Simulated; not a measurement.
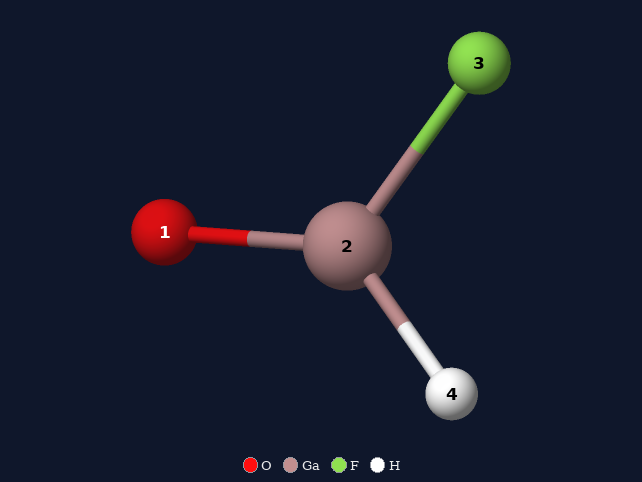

Numbered structure. Charge −1, singlet. The geometry was computed by an optimisation with PBE0-D4/def2-TZVPD. No frequency run is at hand to confirm it as a minimum.

Estimate the angles O1–Ga2–F3, O1–Ga2–H4, F3–Ga2–H4.

```csv
angle,degrees
O1–Ga2–F3,123.1
O1–Ga2–H4,135.3
F3–Ga2–H4,101.6
```

Run time: the PBE0-D4/def2-TZVPD run behind this (4 atoms in its input) took 20 s of wall time on 2 threads of Arm Neoverse V1. The host was shared, so the time is rough. The program was a development build.
